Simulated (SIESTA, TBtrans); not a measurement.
# 3 layers of LiF(001) between Fe (100) leads (relaxed at zero bias, lead layers held): electron transport

Which level of theory is enough for the transmission of 3 layers of LiF(001) between Fe (100) leads (relaxed at zero bias, lead layers held)? The current runs along the third cell vector; the first and last atoms are layers of the leads.

Method: PBE, numerical atomic orbitals (DZP), PseudoDojo norm-conserving files converted to PSML; other levels are named step by step, in the first sound run; inputs show where later runs differ, in SIESTA 5.4.2 and TBtrans 5.4.2.

### 1. The starting structure

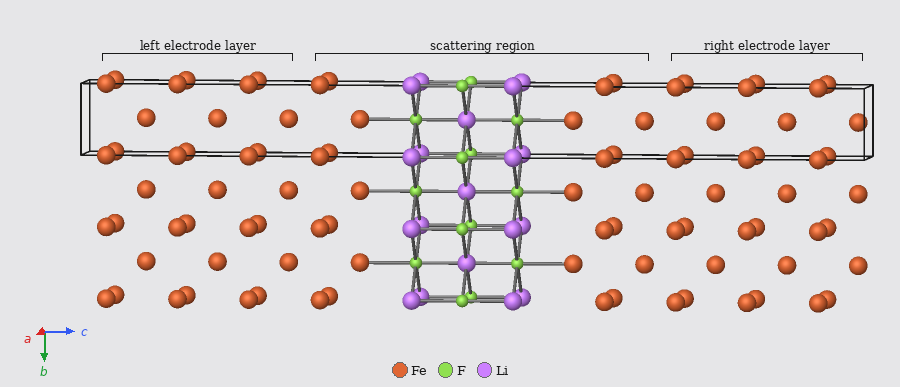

The starting structure, seen from the side, with the c axis across the page (iron orange, fluorine green, lithium purple). 1×3×1 cells are drawn. Some periodic images of atoms are drawn too.

The cell holds 23 atoms: 17 Fe, 3 F and 3 Li. Its edges and angles: a = 2.866 Å, b = 2.866 Å, c = 31.508 Å, α = 90.0°, β = 90.0°, γ = 90.0°. Regions: left electrode layer, 6 atoms (6 Fe); scattering region, 11 atoms (5 Fe, 3 F and 3 Li); right electrode layer, 6 atoms (6 Fe). The structure's axis is c.

### 2. Relaxation with the leads held

The cell was put together by a script, and a conductance hangs on how the channel binds, so the channel relaxes first, in a cell of fixed length. The input lists the atoms that are held; the electrode layers are among them, since they must match the electrode run.

The input, RELAX.fdf:

```
SystemLabel RELAX
NumberOfAtoms 23
NumberOfSpecies 3
%block ChemicalSpeciesLabel
  1 26 Fe
  2 9 F
  3 3 Li
%endblock ChemicalSpeciesLabel
LatticeConstant 1.0 Ang
%block LatticeVectors
  2.866000 0.000000 0.000000
  0.000000 2.866000 0.000000
  0.000000 0.000000 31.508000
%endblock LatticeVectors
AtomicCoordinatesFormat Ang
%block AtomicCoordinatesAndAtomicSpecies
  0.000000 0.000000 0.716500 1
  1.433000 1.433000 2.149500 1
  0.000000 0.000000 3.582500 1
  1.433000 1.433000 5.015500 1
  0.000000 0.000000 6.448500 1
  1.433000 1.433000 7.881500 1
  0.000000 0.000000 9.314500 1
  1.433000 1.433000 10.747500 1
  1.433000 1.433000 12.997500 2
  0.000000 0.000000 12.997500 3
  0.000000 0.000000 15.037500 2
  1.433000 1.433000 15.037500 3
  1.433000 1.433000 17.077500 2
  0.000000 0.000000 17.077500 3
  1.433000 1.433000 19.327500 1
  0.000000 0.000000 20.760500 1
  1.433000 1.433000 22.193500 1
  0.000000 0.000000 23.626500 1
  1.433000 1.433000 25.059500 1
  0.000000 0.000000 26.492500 1
  1.433000 1.433000 27.925500 1
  0.000000 0.000000 29.358500 1
  1.433000 1.433000 30.791500 1
%endblock AtomicCoordinatesAndAtomicSpecies
%block DM.InitSpin
  1 2.60
  2 2.60
  3 2.60
  4 2.60
  5 2.60
  6 2.60
  7 2.60
  8 2.60
  15 2.60
  16 2.60
  17 2.60
  18 2.60
  19 2.60
  20 2.60
  21 2.60
  22 2.60
  23 2.60
%endblock DM.InitSpin
XC.Functional GGA
XC.Authors PBE
PAO.BasisSize DZP
PAO.EnergyShift 0.01 Ry
PAO.SplitNorm 0.15
Mesh.Cutoff 200 Ry
ElectronicTemperature 1200 K
Spin polarized
MaxSCFIterations 100
SCF.MustConverge false
SCF.DM.Tolerance 0.001
SCF.H.Tolerance 0.01 eV
SCF.Mixer.Method Pulay
SCF.Mixer.Weight 0.1
SCF.Mixer.History 8
WriteMullikenPop 1
PAO.Polarization.NonPerturbative true
%block kgrid.MonkhorstPack
  4 0 0 0.0
  0 4 0 0.0
  0 0 1 0.0
%endblock kgrid.MonkhorstPack
Diag.ParallelOverK true
MD.TypeOfRun Broyden
MD.Steps 14
MD.MaxForceTol 0.1 eV/Ang
MD.MaxDispl 0.15 Ang
Geometry.Must.Converge false
WriteForces true
WriteMDXmol true
%block Geometry.Constraints
  atom [1 -- 6]
  atom [18 -- 23]
%endblock Geometry.Constraints
```

Launch:

```bash
> OMP_NUM_THREADS=1 mpirun -n 4 siesta RELAX.fdf > relax.out
```

Output:

```text
[set-up: chosen lines alone; mixer, timer, moment and ruler lines and repeats of a warning are left out throughout]
                           *  WELCOME TO SIESTA  *
reinit: Reading from file RELAX.fdf
reinit: System Label: RELAX
Semicore shell(s) with  8 electrons included in the valence for Fe
Semicore shell(s) with  2 electrons included in the valence for Li
%block PAO.Basis                 # Define Basis set
# WARNING: This information might be incomplete!
Fe                    5                    # Species label, number of l-shells
 n=3   0   1                         # n, l, Nzeta
   2.379
   1.000
 n=4   0   2                         # n, l, Nzeta
   6.575      4.796
   1.000      1.000
 n=3   1   1                         # n, l, Nzeta
   2.635
   1.000
 n=4   1   1                         # n, l, Nzeta
   6.575
   1.000
 n=3   2   2                         # n, l, Nzeta
   4.098      2.575
   1.000      1.000
F                     3                    # Species label, number of l-shells
 n=2   0   2                         # n, l, Nzeta
   3.215      2.050
   1.000      1.000
 n=2   1   2                         # n, l, Nzeta
   3.929      2.489
   1.000      1.000
 n=3   2   1                         # n, l, Nzeta
   3.929
   1.000
Li                    3                    # Species label, number of l-shells
 n=1   0   1                         # n, l, Nzeta
   2.447
   1.000
 n=2   0   2                         # n, l, Nzeta
   8.986      6.783
   1.000      1.000
 n=2   1   1                         # n, l, Nzeta
   8.986
   1.000
%endblock PAO.Basis
siesta: System type = bulk
initatomlists: Number of atoms, orbitals, and projectors:     23   380   369
redata: Spin configuration                          = collinear
redata: Mesh Cutoff                                 =   200.0000 Ry
redata: Max. number of SCF Iter                     =      100
Total number of electrons:   302.000000
siesta: k-grid: Number of k-points = 11
  [ 1 -- 6 ]
  [ 18 -- 23 ]
                        Begin Broyden opt. move =      0
Attempting to read DM from file... Failed...
InitMesh: MESH = 30 x 30 x 270 = 243000
InitMesh: Mesh cutoff (required, used) =   200.000   202.949 Ry
[...]
iscf     Eharris(eV)        E_KS(eV)     FreeEng(eV)     dDmax    Ef(eV) dHmax(eV)
   scf:    1   -60170.652789   -60454.207540   -60455.049621  0.530816 -2.267242 71.459027
   scf:    2     6242.829188   -38777.512476   -38778.124834  1.053827 -4.218448**********
   scf:    3   -36703.865528   -57542.799689   -57543.767590  1.017923 -3.261366536.579011
   scf:    4   -60017.913903   -59889.195660   -59889.963532  0.596608 -3.410065162.404654
   scf:    5   -60581.809013   -60520.236264   -60520.967136  0.284010 -3.950751 41.340271
   scf:    6   -59880.869486   -60342.242380   -60342.942466  0.250412 -4.129789139.506107
   scf:    7   -60494.673296   -60537.945323   -60538.649716  0.237673 -4.302250 38.927352
   scf:    8   -60546.046669   -60558.197638   -60558.973225  0.170232 -4.510154 19.321923
   scf:    9   -60505.170646   -60548.815031   -60549.579700  0.190193 -4.657471 33.054740
   scf:   10   -60570.018288   -60567.732755   -60568.467774  0.141738 -4.819276  7.279411
   scf:   11   -60563.875256   -60568.178372   -60568.881671  0.100023 -4.795258 12.699842
   scf:   12   -60567.301980   -60568.682636   -60569.402396  0.049877 -4.768086 10.579951
[... 252 or more further cycles, with the geometry moves between them ...]
   scf:   19   -60570.564571   -60570.612474   -60571.274804  0.004930 -4.889932  1.169639
   scf:   20   -60570.637807   -60570.639935   -60571.303743  0.004338 -4.889314  0.125695
   scf:   21   -60570.637451   -60570.639566   -60571.303345  0.000760 -4.889825  0.133369
   scf:   22   -60570.639731   -60570.640239   -60571.303777  0.000552 -4.889869  0.142553
   scf:   23   -60570.640337   -60570.640408   -60571.304065  0.000254 -4.889880  0.043053
   scf:   24   -60570.640524   -60570.640474   -60571.304065  0.000108 -4.890027  0.040601
   scf:   25   -60570.640536   -60570.640518   -60571.304079  0.000142 -4.890180  0.027269
   scf:   26   -60570.640584   -60570.640564   -60571.304083  0.000101 -4.890288  0.029287
   scf:   27   -60570.640619   -60570.640612   -60571.304077  0.000179 -4.890444  0.034965
   scf:   28   -60570.640613   -60570.640622   -60571.304097  0.000065 -4.890438  0.010617
   scf:   29   -60570.640791   -60570.640710   -60571.304096  0.000111 -4.890620  0.017756
   scf:   30   -60570.640719   -60570.640718   -60571.304101  0.000040 -4.890638  0.006918
SCF Convergence by DM+H criterion
max |DM_out - DM_in|         :     0.0000399094
max |H_out - H_in|      (eV) :     0.0069178911
SCF cycle converged after 30 iterations
[...]
siesta: E_KS(eV) =           -60570.6407
[...]
Max    0.094014    constrained
[...]
outcoor: Relaxed atomic coordinates (Ang):
[...]
siesta: Final energy (eV):
siesta:  Band Struct. =  -10673.657117
siesta:       Kinetic =   28439.809671
siesta:       Hartree =   57398.422900
siesta:         Edftu =       0.000000
siesta:       Eso     =       0.000000
siesta:    Ext. field =       0.000000
siesta:         Exch. =   -8346.972147
siesta:         Corr. =    -476.952669
siesta:     Bulk bias =       0.000000
siesta:   Exch.-corr. =   -8823.924816
siesta:  Ion-electron = -144958.668095
siesta:       Ion-ion =    7373.719621
siesta:       Ekinion =       0.000000
siesta: D3 dispersion =       0.000000
siesta:         Total =  -60570.640718
siesta:         Fermi =      -4.890638
siesta: Atomic forces (eV/Ang):
siesta:      1    0.000000   -0.000000   -0.015016
siesta:      2    0.000000    0.000000    0.013892
siesta:      3   -0.000000    0.000000   -0.020620
siesta:      4   -0.000000    0.000000    0.027467
siesta:      5    0.000000   -0.000000   -0.137134
siesta:      6    0.000000    0.000000   -0.228689
siesta:      7   -0.000000   -0.000000   -0.094014
siesta:      8    0.000000   -0.000000    0.038462
siesta:      9   -0.000000    0.000000   -0.013290
siesta:     10   -0.000000    0.000000   -0.028742
siesta:     11    0.000000   -0.000000   -0.005408
siesta:     12    0.000000   -0.000000   -0.005921
siesta:     13    0.000000   -0.000000    0.009068
siesta:     14   -0.000000    0.000000    0.021934
siesta:     15    0.000000   -0.000000    0.076278
siesta:     16   -0.000000    0.000000    0.087793
siesta:     17    0.000000   -0.000001   -0.067934
siesta:     18   -0.000000    0.000000    0.332876
siesta:     19   -0.000000    0.000000   -0.023957
siesta:     20   -0.000000    0.000000   -0.020970
siesta:     21    0.000000   -0.000000    0.000145
siesta:     22    0.000000    0.000000    0.014002
siesta:     23   -0.000000   -0.000000   -0.000175
siesta: ----------------------------------------
siesta:    Tot   -0.000000   -0.000001   -0.039952
[...]
WARNING: BASIS_ENTHALPY and BASIS_HARRIS_ENTHALPY files are deprecated. They will be removed in future releases.
[...]
Mulliken Atomic Populations:
Atom #   charge [q] valence [e]      Sz [e]  Species
     1    -0.001106   16.001106    2.305585  Fe
     2     0.000238   15.999762    2.313908  Fe
     3    -0.001676   16.001676    2.303400  Fe
     4     0.001861   15.998139    2.308890  Fe
     5    -0.005272   16.005272    2.305695  Fe
     6     0.030845   15.969155    2.478539  Fe
     7    -0.213351   16.213351    2.347649  Fe
     8     0.338854   15.661146    3.047377  Fe
     9    -0.336841    7.336841    0.020411  F
    10     0.160341    2.839659   -0.039468  Li
    11    -0.390399    7.390399    0.000727  F
    12     0.443160    2.556840    0.010554  Li
    13    -0.337630    7.337630    0.020451  F
    14     0.157849    2.842151   -0.038639  Li
    15     0.337828   15.662172    3.050668  Fe
    16    -0.207314   16.207314    2.366627  Fe
    17     0.030931   15.969069    2.476699  Fe
    18    -0.011550   16.011550    2.279852  Fe
    19     0.003787   15.996213    2.309851  Fe
    20    -0.001439   16.001439    2.301389  Fe
    21     0.001042   15.998958    2.315898  Fe
    22    -0.001629   16.001629    2.307041  Fe
    23     0.001471   15.998529    2.311947  Fe
-------------------------------------------
 Total     0.000000               41.105053
[...]
Job completed
Job completed
```

The job ended after 26 min (4 MPI ranks of Intel Xeon Platinum 8259CL at 2.50GHz (Skylake/Cascade Lake), shared host; peak memory 1.1 GiB).

Relaxation path:

| step | energy less that of the first step (eV) |
| --- | --- |
| 1 | 0.0000 |
| 2 | -0.0380 |
| 3 | -0.0818 |
| 4 | -0.0929 |
| 5 | -0.0948 |
| 6 | -0.1022 |
| 7 | -0.1019 |
| 8 | -0.1028 |
| 9 | -0.1029 |

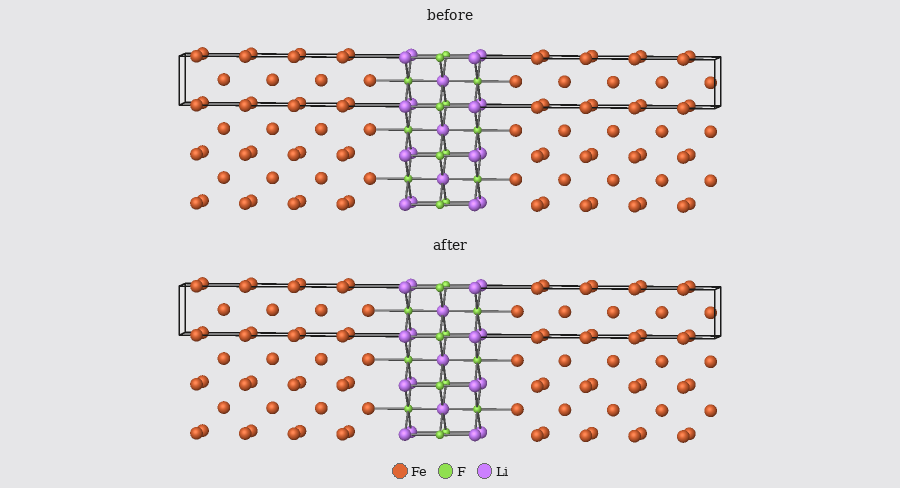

Before and after, at one scale.

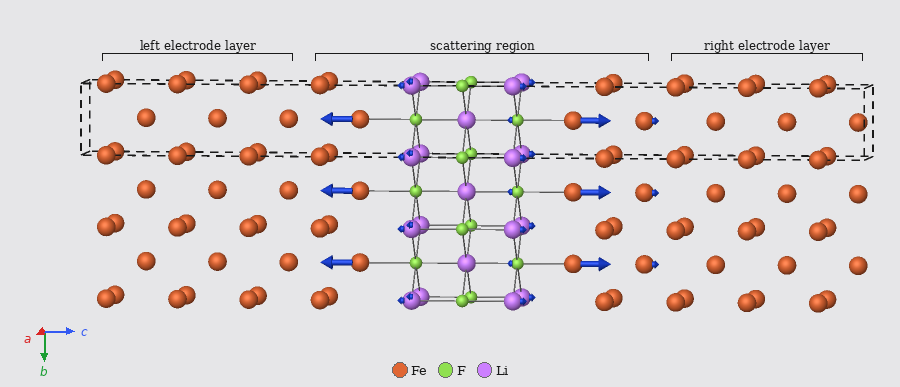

Displacements in the relaxation, exaggerated; the longest in the cell stands for 0.10 Å. 1×3×1 cells are drawn. Some periodic images of atoms are drawn too.

The atoms that moved most (Å):

| atom | dx | dy | dz | length |
| --- | --- | --- | --- | --- |
| Fe8 | 0.000 | 0.000 | -0.100 | 0.100 |
| Fe15 | 0.000 | 0.000 | 0.094 | 0.094 |
| Fe17 | 0.000 | 0.000 | 0.022 | 0.022 |
| Li10 | 0.000 | 0.000 | -0.021 | 0.021 |
| Li14 | 0.000 | 0.000 | 0.020 | 0.020 |
| F13 | 0.000 | 0.000 | -0.015 | 0.015 |
| F9 | 0.000 | 0.000 | 0.006 | 0.006 |

Final coordinates:

```xyz
23
Lattice="2.8660 0.0000 0.0000 0.0000 2.8660 0.0000 0.0000 0.0000 31.5080" Properties=species:S:1:pos:R:3 pbc="T T T"
Fe    0.0000    0.0000    0.7165
Fe    1.4330    1.4330    2.1495
Fe    0.0000    0.0000    3.5825
Fe    1.4330    1.4330    5.0155
Fe    0.0000    0.0000    6.4485
Fe    1.4330    1.4330    7.8815
Fe    0.0000    0.0000    9.3118
Fe    1.4330    1.4330   10.6474
F     1.4330    1.4330   13.0034
Li    0.0000    0.0000   12.9765
F     0.0000    0.0000   15.0358
Li    1.4330    1.4330   15.0370
F     1.4330    1.4330   17.0621
Li    0.0000    0.0000   17.0979
Fe    1.4330    1.4330   19.4216
Fe    0.0000    0.0000   20.7637
Fe    1.4330    1.4330   22.2153
Fe    0.0000    0.0000   23.6265
Fe    1.4330    1.4330   25.0595
Fe    0.0000    0.0000   26.4925
Fe    1.4330    1.4330   27.9255
Fe    0.0000    0.0000   29.3585
Fe    1.4330    1.4330   30.7915
```

This step gave:

| Item | Value |
| --- | --- |
| free energy | -60571.3041 eV |
| Fermi energy | -4.891 eV |
| orbitals | 380 |
| largest force component on a free atom | 0.09401 eV/Å |
| geometry steps | 10 |

Mulliken moment by atom:

| atom | Mulliken moment (μB) |
| --- | --- |
| Fe1 | 2.31 |
| Fe2 | 2.31 |
| Fe3 | 2.30 |
| Fe4 | 2.31 |
| Fe5 | 2.31 |
| Fe6 | 2.48 |
| Fe7 | 2.35 |
| Fe8 | 3.05 |
| F9 | 0.02 |
| Li10 | -0.04 |
| F11 | 0.00 |
| Li12 | 0.01 |
| F13 | 0.02 |
| Li14 | -0.04 |
| Fe15 | 3.05 |
| Fe16 | 2.37 |
| Fe17 | 2.48 |
| Fe18 | 2.28 |
| Fe19 | 2.31 |
| Fe20 | 2.30 |
| Fe21 | 2.31 |
| Fe22 | 2.31 |
| Fe23 | 2.31 |

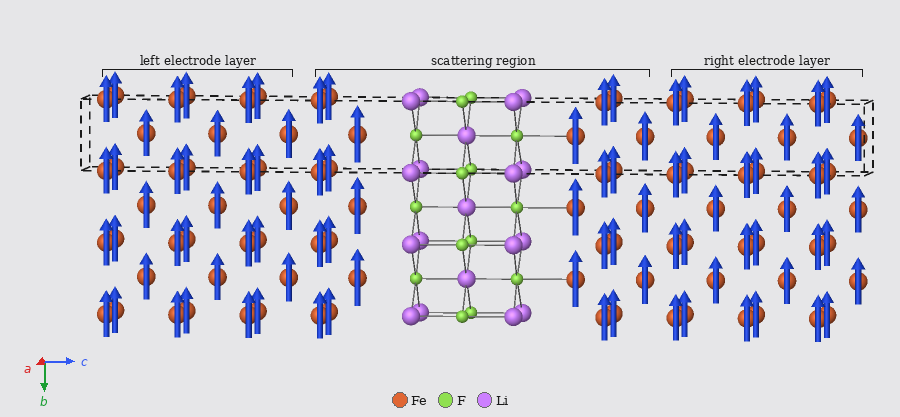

Mulliken moment as arrows, the longest 3.05 μB. Up and down stand for the sign. Arrows give size and sign along the axis of quantisation, drawn up and down the page. 1×3×1 cells are drawn. Some periodic images of atoms are drawn too.

The path lists 9 of the run's 10 geometries; the energy of the last one is missing from the table. From the first geometry to the last the energy changes by -0.101 eV.

[end of part 1 of 5]

[Logs are printed without paths, hosts, clocks, repeated set-up lines and the standing remarks that a program may print on its own settings, such as how far it seeks lower states.]

[Hosts, paths, dates, database ids (printed as entryN), source tags and the programs' standing remarks are cut or masked in the printed files.]

[The hand estimate by Mott's formula is printed only where it lies within 25 % of the full integral.]
